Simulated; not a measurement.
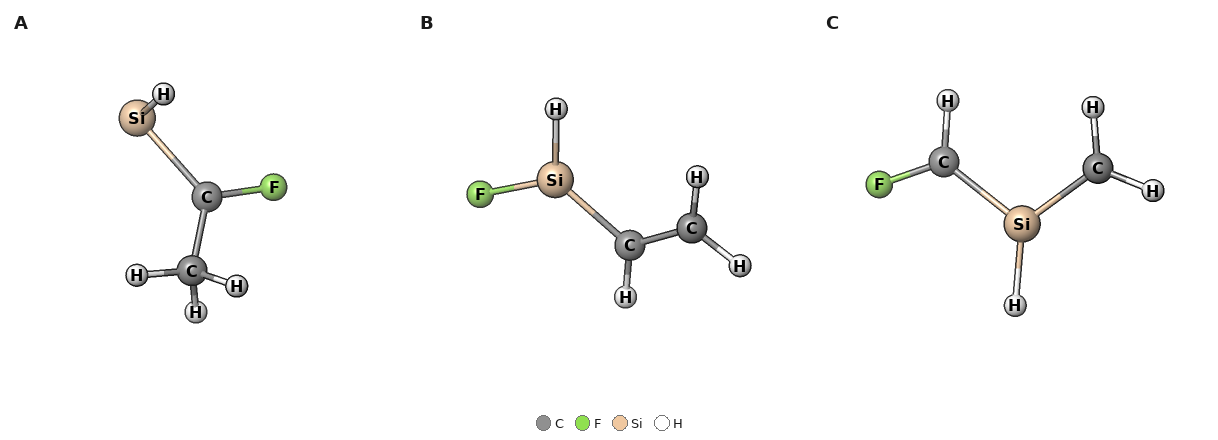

3 stationary structures of one formula. The species has charge +1 and is a spin singlet. Geometries: PBE-D4/def2-SVP. Electronic energies: PBE-D4/def2-SVP, without zero-point energy. No frequency run is at hand to confirm each as a minimum. Each is one conformer, not always the lowest.

### Which is lowest in energy, and by how much?

B is lowest (Cs); A lies 2.620 eV above it (C1), C lies 2.974 eV above it (Cs).

Cost: 3 timed runs behind this (inputs of 8 atoms) took 10 to 19 s of wall time each, on 2 threads of AMD EPYC 7B13 or Intel Xeon Platinum 8488C. The hosts were shared with other jobs. The program was a development build.
